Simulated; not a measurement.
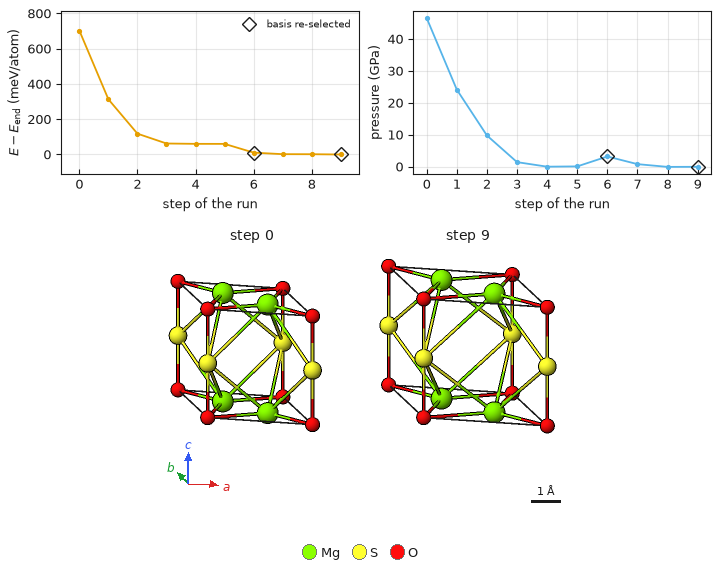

First and last geometry of a relaxation of a crystal of Mg₂SO (a generated structure, set up in P6/mmm) (coarse preliminary run), with the history of the run. A ball-and-stick model of the cell of the calculation, seen slightly off an axis.

Level of theory: DFT PBE, scalar-relativistic, plane waves, PAW.

Input
```yaml
crystal:
  lattice:
    - [3.80772925, 0.0, 0.0]
    - [-1.90386462, 3.29759026, 0.0]
    - [0.0, 0.0, 3.96642943]
  atoms:
    - { symbol: Mg, position: [0.33333333, 0.66666667, 0.0] }
    - { symbol: Mg, position: [0.66666667, 0.33333333, 0.0] }
    - { symbol: S, position: [0.0, 0.0, 0.5] }
    - { symbol: O, position: [0.0, 0.0, 0.0] }
basis:
  ecutwfc: 420
kpoints:
  mp_grid: { grid: [6, 6, 4] }
hamiltonian:
  xc: pbe
scf:
  occupations: { method: gaussian, width: 0.1 }
  lower_state_search: "off"
output:
  forces: true
  stress: true
  eigenvalues: true
relax:
  adjacent_minimum: "off"
  f_tol: 0.04
  max_steps: 70
  cell: { stress_tol: 0.4 }
```

Run as
```bash
dft run input.yaml --threads 1 --pin off --max-ram 2048MiB --backend cpu --events-out ev --progress --plain --runs-dir out
```

Read the history and describe the run.

It converged. The energy falls by 703 meV per atom in 7 accepted moves (9 points after the start). All forces vanish by symmetry, so only the cell relaxes. Pressure: 46.54 GPa at the start and −0.04 GPa at the end. The SCF was repeated twice at an unchanged geometry on a basis and grid sized afresh for the cell, which shifted the energy by 49.5 meV per atom at most. The atoms keep their places relative to the cell (all moves are under 0.005 Å). The drawn cell changes as follows: a = b 3.808 → 4.489 Å (+17.9 %), c 3.966 → 4.337 Å (+9.3 %); the volume changes by +52.0 %. Some distances before and after: Mg1–S3 2.961 → 3.379 Å, Mg1–Mg2 2.198 → 2.592 Å, Mg1–O4 2.198 → 2.592 Å, S3–O4 1.983 → 2.168 Å. The space group stays P6/mmm (No. 191). The run took 17 s on 1 thread of Arm Neoverse V1, on a shared host, peak memory 0.33 GiB.

Limits of the set-up: the k-point mesh may be coarse for a cell with partly filled bands.
